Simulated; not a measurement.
## What a change does: single-point calculation on CH₅OSi

System: CH₅OSi, multiplicity 2.
Method of run 1: UKS PBE0-D4/def2-TZVPP.

The geometry comes from this level: PBE0-D4/def2-TZVP. Text and figures count atoms from 1; the logs count them from 0 in places.

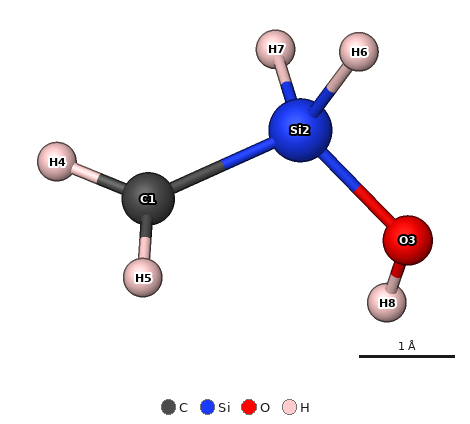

**Figure 1.** The input geometry (ball-and-stick view, seen at a tilt; atoms are numbered from 1 in the order of the input). Bond lengths as drawn: C–H 1.09 Å, C–Si 1.84 Å, H–O 0.96 Å, H–Si 1.48 to 1.49 Å and O–Si 1.65 Å.

**The input, run 1**
```yaml
crystal:
  periodic: [false, false, false]
  atoms:
    - {symbol: C, position_ang: [-0.861528, 0.517820, -0.791352]}
    - {symbol: Si, position_ang: [0.653968, -0.005157, 0.111133]}
    - {symbol: O, position_ang: [0.302834, -0.724415, 1.554445]}
    - {symbol: H, position_ang: [-0.970839, 0.416758, -1.867023]}
    - {symbol: H, position_ang: [-1.703063, 0.991524, -0.293315]}
    - {symbol: H, position_ang: [1.495578, 1.161108, 0.480616]}
    - {symbol: H, position_ang: [1.431000, -0.912302, -0.779760]}
    - {symbol: H, position_ang: [-0.255850, -1.502336, 1.529357]}
basis:
  gaussian: {orbitals: def2-TZVPP}
magnetization: {spin_polarized: true, initial_magnetization: 1}
hamiltonian: {xc: pbe0, dispersion: d4}
output: {orbitals: {seedname: orbitals}}
```

Hardware: 2 CPU threads, shared host.

**Output (run 1)**
```
Functional definition: PBE0
  parameter a = 0.25
  parameter kappa = 0.804
  parameter beta = 0.06672455060314922
  exchange = (1 - a)*pbe_x(kappa = kappa, mu = beta*pi^2/3) + a*exact_x
  correlation = pbe_c(beta = beta)
917 factors; their error is unknown
mean field evaluation 1: about -11030.9551 eV, gradient 4.2e1 eV
mean field evaluation 2: about -11024.3714 eV, gradient 5.9e1 eV
mean field evaluation 4: about -11037.4053 eV, gradient 2.6e0 eV
mean field evaluation 8: about -11037.4374 eV, gradient 3.1e-2 eV
mean field evaluation 16: about -11037.4572 eV, gradient 3.7e-5 eV
mean field -11037.45721482 eV, -405.6190711876 hartree, gradient 8.5e-6 eV, S^2 0.754435; 0 other end points of the search recorded, 0 dependent functions left out
reference -11037.45724317 eV, -405.6190722293 hartree; 17, 16 occupied and 157, 158 virtual orbitals, 917 factors
Total energy: -11037.55546205 eV, -405.6226817065 hartree
```

For run 2 the input was changed thus:
```diff
-  gaussian: {orbitals: def2-TZVPP}
+  gaussian: {orbitals: def2-SVP}
```

How does run 2 compare with run 1?

The total energy of run 2 is 156.9 kcal/mol higher, which measures the change of settings and not a stability. The HOMO goes from −7.15 to −7.08 eV. The LUMO goes from −2.50 to −2.29 eV. The basis functions go from 174 to 71.

**Output (run 2)**
```
Functional definition: PBE0
  parameter a = 0.25
  parameter kappa = 0.804
  parameter beta = 0.06672455060314922
  exchange = (1 - a)*pbe_x(kappa = kappa, mu = beta*pi^2/3) + a*exact_x
  correlation = pbe_c(beta = beta)
701 factors; integrals over basis functions are off by at most 1.1e-3 eV
mean field evaluation 1: about -11025.4931 eV, gradient 3.6e1 eV
mean field evaluation 2: about -11021.2587 eV, gradient 4.9e1 eV
mean field evaluation 4: about -11030.5585 eV, gradient 1.6e0 eV
mean field evaluation 8: about -11030.6542 eV, gradient 1.1e-1 eV
mean field evaluation 16: about -11030.6543 eV, gradient 4.0e-5 eV
mean field -11030.65434331 eV, -405.3690702705 hartree, gradient 4.1e-5 eV, S^2 0.753931; 0 other end points of the search recorded, 0 dependent functions left out
reference -11030.65436719 eV, -405.3690711482 hartree; 17, 16 occupied and 54, 55 virtual orbitals, 701 factors
Total energy: -11030.75258607 eV, -405.3726806254 hartree
```

**The two runs side by side**

| quantity | run 1 | run 2 |
| --- | --- | --- |
| outcome | converged | converged |
| total energy (hartree) | −405.622682 | −405.372681 |
| HOMO (eV) | −7.15 | −7.08 |
| LUMO (eV) | −2.50 | −2.29 |
| ⟨S²⟩ | 0.754 | 0.754 |
| basis functions | 174 | 71 |
| wall time (shared host) | 3 s | 1.1 s |
